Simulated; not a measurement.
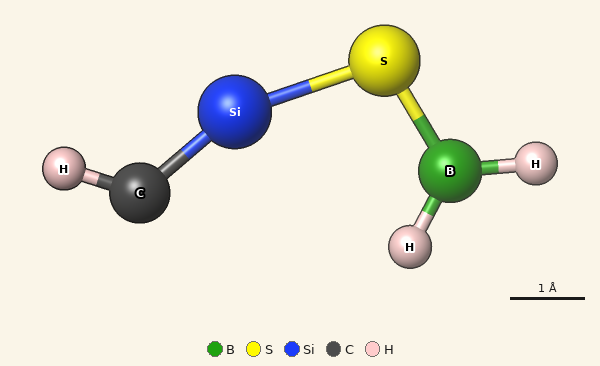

Figure 1. The structure as given in the input (ball-and-stick view, seen at a tilt).

**Geometry relaxation of CH3BSSi (part 1 of 2)**

- system: CH3BSSi
- method: RKS PBE0-D4/def2-SVP

It belongs to a series of runs on one base structure; here: end point A relaxed.

### Output
```
The last accepted step is kept in [file] (removed where the run ends without a failure and the disk answers)
Engine: dft, aarch64-unknown-linux-gnu
Functional definition: PBE0
  parameter a = 0.25
  parameter kappa = 0.804
  parameter beta = 0.06672455060314922
  exchange = (1 - a)*pbe_x(kappa = kappa, mu = beta*pi^2/3) + a*exact_x
  correlation = pbe_c(beta = beta)
835 factors; integrals over basis functions are off by at most 3.7e-4 eV
mean field evaluation 1: about -20441.3148 eV, gradient 6.5e1 eV
mean field evaluation 2: about -20372.1326 eV, gradient 1.3e2 eV
mean field evaluation 4: about -20454.3009 eV, gradient 9.5e0 eV
mean field evaluation 8: about -20454.6158 eV, gradient 6.2e-1 eV
mean field evaluation 16: about -20454.6370 eV, gradient 6.8e-5 eV
mean field -20454.63703448 eV, -751.6940463662 hartree, gradient 6.7e-5 eV, S^2 0.000000; 0 other end points of the search recorded, 0 dependent functions left out
the calculation of the forces begins
reference -20454.63705853 eV, -751.6940472499 hartree; 22, 22 occupied and 57, 57 virtual orbitals, 835 factors
relax step   1: F+E_penalty+E_count = -20454.78524373 eV  Δ(F+E_penalty+E_count) = +0.000e0 eV  max|allowed force component| = 2.238e0 eV/Å  Δτ_max = 0.0000 Å  (29 SCF iters, accepted)
these checks for a lower state are left out or cut short: starts, cluster_reference, orbital_swaps, neighbouring_geometries, increment
835 factors; integrals over basis functions are off by at most 4.2e-4 eV
mean field -20454.83461503 eV, -751.7013073175 hartree, gradient 1.2e-5 eV, S^2 0.000000; 0 other end points of the search recorded, 0 dependent functions left out
[... from here on the field's lines of each further geometry are left out, up to the last ...]
relax step   2: F+E_penalty+E_count = -20454.98374080 eV  Δ(F+E_penalty+E_count) = -1.985e-1 eV  max|allowed force component| = 1.077e0 eV/Å  Δτ_max = 0.1931 Å  (33 SCF iters, accepted)
relax step   3: F+E_penalty+E_count = -20455.04810404 eV  Δ(F+E_penalty+E_count) = -6.436e-2 eV  max|allowed force component| = 1.360e0 eV/Å  Δτ_max = 0.1917 Å  (32 SCF iters, accepted)
relax step   4: F+E_penalty+E_count = -20455.10142046 eV  Δ(F+E_penalty+E_count) = -5.332e-2 eV  max|allowed force component| = 9.410e-1 eV/Å  Δτ_max = 0.0880 Å  (35 SCF iters, accepted)
relax step   5: F+E_penalty+E_count = -20455.16369074 eV  Δ(F+E_penalty+E_count) = -6.227e-2 eV  max|allowed force component| = 5.451e-1 eV/Å  Δτ_max = 0.2000 Å  (33 SCF iters, accepted)
relax step   6: F+E_penalty+E_count = -20455.18519810 eV  Δ(F+E_penalty+E_count) = -2.151e-2 eV  max|allowed force component| = 1.652e-1 eV/Å  Δτ_max = 0.1944 Å  (38 SCF iters, accepted)
relax step   7: F+E_penalty+E_count = -20455.13312174 eV  Δ(F+E_penalty+E_count) = +5.208e-2 eV  max|allowed force component| = 1.250e0 eV/Å  Δτ_max = 0.1974 Å  (32 SCF iters, rejected (line search))
relax step   8: F+E_penalty+E_count = -20455.19836187 eV  Δ(F+E_penalty+E_count) = -1.316e-2 eV  max|allowed force component| = 1.231e-1 eV/Å  Δτ_max = 0.0987 Å  (33 SCF iters, accepted)
relax step   9: F+E_penalty+E_count = -20455.20466965 eV  Δ(F+E_penalty+E_count) = -6.308e-3 eV  max|allowed force component| = 2.911e-1 eV/Å  Δτ_max = 0.0974 Å  (35 SCF iters, accepted)
relax step  10: F+E_penalty+E_count = -20455.21581241 eV  Δ(F+E_penalty+E_count) = -1.114e-2 eV  max|allowed force component| = 1.239e-1 eV/Å  Δτ_max = 0.1104 Å  (33 SCF iters, accepted)
relax step  11: F+E_penalty+E_count = -20455.19741710 eV  Δ(F+E_penalty+E_count) = +1.840e-2 eV  max|allowed force component| = 1.050e0 eV/Å  Δτ_max = 0.1962 Å  (35 SCF iters, rejected (line search))
relax step  12: F+E_penalty+E_count = -20455.22586455 eV  Δ(F+E_penalty+E_count) = -1.005e-2 eV  max|allowed force component| = 9.884e-2 eV/Å  Δτ_max = 0.0981 Å  (34 SCF iters, accepted)
relax step  13: F+E_penalty+E_count = -20455.23289913 eV  Δ(F+E_penalty+E_count) = -7.035e-3 eV  max|allowed force component| = 2.788e-1 eV/Å  Δτ_max = 0.0975 Å  (34 SCF iters, accepted)
relax step  14: F+E_penalty+E_count = -20455.25335182 eV  Δ(F+E_penalty+E_count) = -2.045e-2 eV  max|allowed force component| = 1.642e-1 eV/Å  Δτ_max = 0.1500 Å  (33 SCF iters, accepted)
relax step  15: F+E_penalty+E_count = -20455.26759125 eV  Δ(F+E_penalty+E_count) = -1.424e-2 eV  max|allowed force component| = 2.040e-1 eV/Å  Δτ_max = 0.1768 Å  (33 SCF iters, accepted)
relax step  16: F+E_penalty+E_count = -20455.23952549 eV  Δ(F+E_penalty+E_count) = +2.807e-2 eV  max|allowed force component| = 1.215e0 eV/Å  Δτ_max = 0.1970 Å  (34 SCF iters, rejected (line search))
relax step  17: F+E_penalty+E_count = -20455.28248399 eV  Δ(F+E_penalty+E_count) = -1.489e-2 eV  max|allowed force component| = 2.199e-1 eV/Å  Δτ_max = 0.0985 Å  (33 SCF iters, accepted)
relax step  18: F+E_penalty+E_count = -20455.29429791 eV  Δ(F+E_penalty+E_count) = -1.181e-2 eV  max|allowed force component| = 2.310e-1 eV/Å  Δτ_max = 0.0977 Å  (35 SCF iters, accepted)
relax step  19: F+E_penalty+E_count = -20455.30925275 eV  Δ(F+E_penalty+E_count) = -1.495e-2 eV  max|allowed force component| = 7.160e-2 eV/Å  Δτ_max = 0.1500 Å  (35 SCF iters, accepted)
relax step  20: F+E_penalty+E_count = -20455.30538694 eV  Δ(F+E_penalty+E_count) = +3.866e-3 eV  max|allowed force component| = 1.426e-1 eV/Å  Δτ_max = 0.1339 Å  (35 SCF iters, rejected (line search))
relax step  21: F+E_penalty+E_count = -20455.31308514 eV  Δ(F+E_penalty+E_count) = -3.832e-3 eV  max|allowed force component| = 3.452e-2 eV/Å  Δτ_max = 0.0669 Å  (35 SCF iters, accepted)
relax step  22: F+E_penalty+E_count = -20455.31127052 eV  Δ(F+E_penalty+E_count) = +1.815e-3 eV  max|allowed force component| = 1.431e-1 eV/Å  Δτ_max = 0.0992 Å  (34 SCF iters, rejected (line search))
relax step  23: F+E_penalty+E_count = -20455.31468781 eV  Δ(F+E_penalty+E_count) = -1.603e-3 eV  max|allowed force component| = 1.439e-2 eV/Å  Δτ_max = 0.0496 Å  (35 SCF iters, accepted)
relax step  24: F+E_penalty+E_count = -20455.31531842 eV  Δ(F+E_penalty+E_count) = -6.306e-4 eV  max|allowed force component| = 7.516e-2 eV/Å  Δτ_max = 0.0484 Å  (35 SCF iters, accepted)
relax step  25: F+E_penalty+E_count = -20455.31509249 eV  Δ(F+E_penalty+E_count) = +2.259e-4 eV  max|allowed force component| = 7.544e-2 eV/Å  Δτ_max = 0.0357 Å  (35 SCF iters, rejected (line search))
the calculation of the forces begins
reference -20455.16640454 eV, -751.7135003571 hartree; 22, 22 occupied and 57, 57 virtual orbitals, 835 factors
relax step  26: F+E_penalty+E_count = -20455.31548091 eV  Δ(F+E_penalty+E_count) = -1.625e-4 eV  max|allowed force component| = 2.135e-3 eV/Å  Δτ_max = 0.0138 Å  (35 SCF iters, accepted)
```

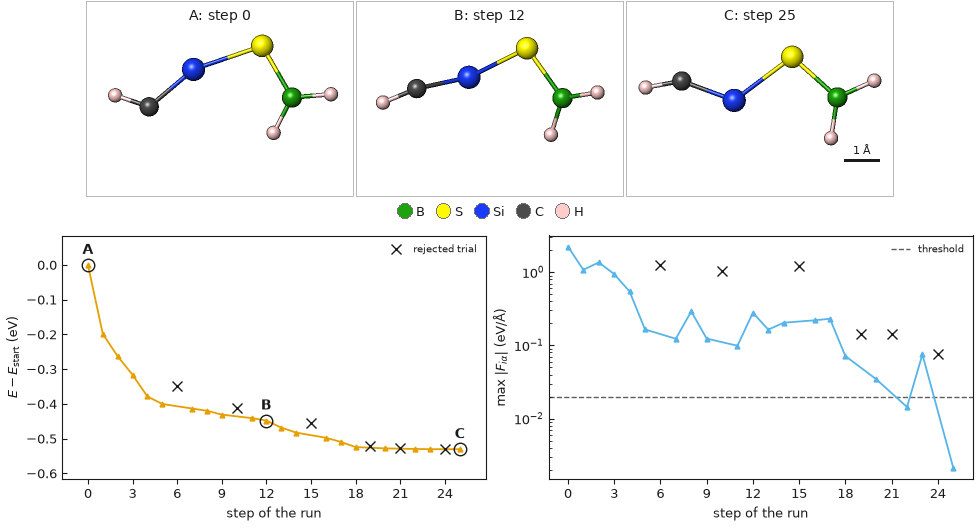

Figure 2. Frames of the relaxation (ball-and-stick view, seen at a tilt) above the curves, on which the letters mark them (the first geometry is step 0 here and step 1 in the log).

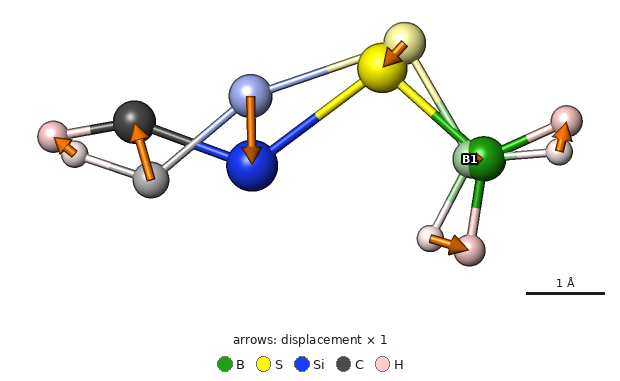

Figure 3. Start (faint) and end (solid) with the displacements as orange arrows, at true length (ball-and-stick view, seen at a tilt). The two geometries are laid on each other by the best rigid fit. The energy falls by 0.530 eV in 25 geometry steps. The largest force component goes from 2.2 to 0.0021 eV/Å. The line search rejected the trial steps at points 6, 10, 15, 19, 21, 24 (counted from 0) and went back. Si3 moves most after the best rigid fit: 0.90 Å. Largest moves by element: Si 0.90 Å, C 0.79 Å, H 0.54 Å, S 0.43 Å, B 0.16 Å. Distances before and after: Si3–C4 1.700 → 1.655 Å, B1–S2 1.748 → 1.785 Å, B1–H5 1.169 → 1.204 Å, C4–H7 1.080 → 1.090 Å. Among the angles that change: S2–Si3–C4 158.4° → 123.7°, Si3–C4–H7 121.6° → 150.0°. (Atoms are counted from 1 in the order of the input.)

```
835 factors; integrals over basis functions are off by at most 3.6e-4 eV
mean field -20455.16637949 eV, -751.7134994364 hartree, gradient 9.7e-6 eV, S^2 0.000000; 1 other end points of the search recorded, 0 dependent functions left out
the calculation of the forces begins
reference -20455.16640454 eV, -751.7135003571 hartree; 22, 22 occupied and 57, 57 virtual orbitals, 835 factors
Total energy: -20455.31550596 eV, -751.7189797332 hartree
Atom 0 at    -0.399665     1.913979     0.314724 Å, force    -0.000911    -0.000452     0.000308 eV/Å
Atom 1 at     0.930603     0.751122     0.059360 Å, force     0.000113     0.001474    -0.000408 eV/Å
Atom 2 at    -0.119944    -1.105785    -0.152024 Å, force    -0.000505     0.000677    -0.001247 eV/Å
Atom 3 at     0.625490    -2.557103    -0.429344 Å, force    -0.000129     0.000116     0.000703 eV/Å
Atom 4 at    -0.048369     3.055809     0.461529 Å, force     0.002135     0.000650     0.000465 eV/Å
Atom 5 at    -1.554307     1.575291     0.336802 Å, force    -0.000995    -0.001423    -0.000078 eV/Å
Atom 6 at     0.566193    -3.633303    -0.591048 Å, force     0.000290    -0.001041     0.000257 eV/Å
Dipole moment:    -0.143152     0.085065     0.023001 e Å
```

### Trajectory as extended XYZ (Å, eV, eV/Å), 26 frames, from step=1 to step=26
```
7
Properties=species:S:1:pos:R:3:forces:R:3 step=1 energy=-20454.78524
B    -0.3548    1.7752    0.2024   -0.2598   0.0277  -0.1168
S     1.0758    0.9438    0.7670    0.6080  -0.6108   0.1286
Si    0.6924   -1.0825    0.1489   -0.3857  -1.3788  -0.5085
C    -0.0951   -2.3783   -0.6193    0.7894   2.2380   0.9162
H    -0.3896    2.9266    0.4013    0.0284   0.9031   0.1915
H    -1.2156    1.2026   -0.3383   -0.7193  -0.4008  -0.4431
H     0.2869   -3.3873   -0.5620   -0.0611  -0.7784  -0.1679
7
Properties=species:S:1:pos:R:3:forces:R:3 step=2 energy=-20454.98374
B    -0.3765    1.7472    0.1894   -0.3487  -0.0195  -0.2013
S     1.0920    0.9380    0.7606    0.3691  -0.2061   0.1049
Si    0.8562   -1.1342    0.2371   -0.5442  -0.4789  -0.4450
C    -0.0533   -2.2696   -0.6115    1.0770   0.1238   0.8216
H    -0.4177    2.9240    0.3882    0.0739   0.2442   0.0925
H    -1.2539    1.1591   -0.3631   -0.1656  -0.1218  -0.0878
H     0.1532   -3.3644   -0.6008   -0.4615   0.4583  -0.2848
7
Properties=species:S:1:pos:R:3:forces:R:3 step=3 energy=-20455.04810
B    -0.3830    1.6803    0.1614   -0.1866   0.0533   0.0289
S     1.1385    0.9603    0.7780    0.0024  -0.0473  -0.0705
Si    0.9677   -1.1329    0.3227   -0.4637  -0.1893  -0.3814
C     0.0019   -2.1418   -0.6041    0.7285  -1.1326   0.6485
H    -0.4536    2.8713    0.3543    0.0285  -0.0687  -0.0477
H    -1.2588    1.0423   -0.3668    0.1457   0.0245   0.0494
H    -0.0128   -3.2795   -0.6455   -0.2548   1.3600  -0.2272
7
Properties=species:S:1:pos:R:3:forces:R:3 step=4 energy=-20455.10142
B    -0.3968    1.6549    0.1777    0.0514   0.0799  -0.1853
S     1.1536    0.9662    0.7693   -0.0794  -0.0042  -0.0106
Si    0.9997   -1.1363    0.3601   -0.3731  -0.1024  -0.3133
C     0.0280   -2.1121   -0.5833    0.5127  -0.8289   0.4963
H    -0.4649    2.8529    0.3231   -0.0222  -0.0867   0.0447
H    -1.2470    0.9996   -0.3666    0.0553   0.0013   0.1344
H    -0.0725   -3.2251   -0.6804   -0.1447   0.9410  -0.1662
7
Properties=species:S:1:pos:R:3:forces:R:3 step=5 energy=-20455.16369
B    -0.3890    1.6623    0.1635   -0.0227  -0.0679  -0.0606
S     1.1709    0.9911    0.7385   -0.0946  -0.1729  -0.0611
Si    0.9468   -1.1350    0.4777    0.0139  -0.1893  -0.0075
C     0.1234   -2.1743   -0.4939    0.0741   0.5451  -0.0247
H    -0.4531    2.8637    0.2171    0.0126   0.0125   0.0188
H    -1.2720    0.9555   -0.2403   -0.0023   0.0497   0.0286
H    -0.1270   -3.1632   -0.8626    0.0189  -0.1772   0.1065
7
Properties=species:S:1:pos:R:3:forces:R:3 step=6 energy=-20455.18520
B    -0.3999    1.6733    0.1645    0.1117  -0.0079   0.0508
S     1.1662    0.9501    0.6588   -0.0108   0.0607  -0.0254
Si    0.8106   -1.1644    0.5732   -0.0247   0.0742   0.0819
C     0.2808   -2.1799   -0.6080   -0.1652  -0.0761  -0.0447
H    -0.3916    2.8785    0.1814    0.0064  -0.0087  -0.0290
H    -1.3554    1.0164   -0.1383   -0.0337  -0.0477   0.0099
H    -0.1106   -3.1740   -0.8317    0.1163   0.0055  -0.0436
7
Properties=species:S:1:pos:R:3:forces:R:3 step=7 energy=-20455.13312 accepted=F
B    -0.3869    1.6696    0.1688    0.0273   0.0449   0.0025
S     1.1734    0.9623    0.6930   -0.0478   0.0539   0.0271
Si    0.8413   -1.1434    0.5072   -0.0479  -0.0720  -0.1018
C     0.0907   -2.1313   -0.5866    0.2147  -1.2504  -0.0721
H    -0.4010    2.8710    0.2170   -0.0039   0.0656  -0.0241
H    -1.3168    1.0065   -0.1930   -0.0318  -0.0505   0.0247
H    -0.0007   -3.2346   -0.8063   -0.1106   1.2084   0.1436
```

Run time: the PBE0-D4/def2-SVP relaxation behind this (7 atoms in its input) needed 89 s of wall time on one thread of Arm Neoverse V1, with a peak memory of 0.15 GiB. The command was `dft run input.yaml --threads 1 --pin off --max-ram 2048MiB --backend cpu --events-out ev --progress --plain --runs-dir out`. The host was shared, so the time is rough. The program was a development build.
